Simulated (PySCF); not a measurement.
```yaml
atoms:
  - { symbol: C, position_ang: [2.7268, -0.9952, -0.7089] }
  - { symbol: N, position_ang: [1.9681, -0.8883, 0.2843] }
  - { symbol: C, position_ang: [1.3774, 0.3529, 0.6186] }
  - { symbol: Si, position_ang: [-0.5089, 0.2230, 0.1676] }
  - { symbol: Si, position_ang: [-1.5599, 2.1639, 0.9487] }
  - { symbol: Si, position_ang: [-0.7001, -0.4698, -2.0585] }
  - { symbol: C, position_ang: [-1.0975, -1.2588, 1.2687] }
  - { symbol: F, position_ang: [-2.4213, -1.5435, 0.9736] }
  - { symbol: H, position_ang: [3.1216, -1.9690, -0.9554] }
  - { symbol: H, position_ang: [3.0278, -0.1558, -1.3468] }
  - { symbol: H, position_ang: [1.4834, 0.4985, 1.6945] }
  - { symbol: H, position_ang: [1.8350, 1.2087, 0.0985] }
  - { symbol: H, position_ang: [-1.1407, 3.3340, 0.1692] }
  - { symbol: H, position_ang: [-3.0145, 2.0694, 0.8304] }
  - { symbol: H, position_ang: [-1.2667, 2.4790, 2.3530] }
  - { symbol: H, position_ang: [-2.0479, -0.2035, -2.5659] }
  - { symbol: H, position_ang: [0.2284, 0.2803, -2.9148] }
  - { symbol: H, position_ang: [-0.4174, -1.8902, -2.2813] }
  - { symbol: H, position_ang: [-1.0657, -1.0498, 2.3414] }
  - { symbol: H, position_ang: [-0.5332, -2.1751, 1.0802] }
```

Geometry: GFN2-xTB.

Method: PBE0/pcSseg-1, SCF density, gas phase, non-relativistic (PySCF 2.14.0).

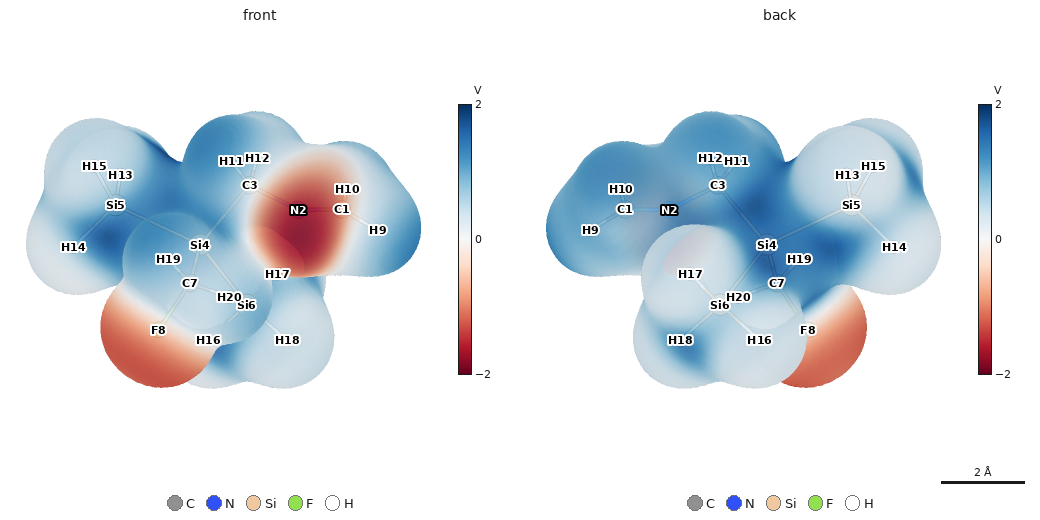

C3H12FNSi3. The molecular electrostatic potential painted on the density surface at 0.004 e/bohr³, seen from the front and from behind; red is negative and blue positive.

**Where is the surface potential most negative and most positive?**

The most negative region (about −1.6 V) lies over N2, the most positive (about +1.7 V) over Si4, Si5 and Si6. N2 is a likely acceptor of a hydrogen bond.

**How polar is the molecule by this calculation?**

Its dipole moment is 2.45 D.

The PBE0/pcSseg-1 NMR shielding run behind this (20 atoms in its input) took 89 s of wall time on one thread of Arm Neoverse N1, with a peak memory of 0.94 GiB. The host was shared, so the time is rough.
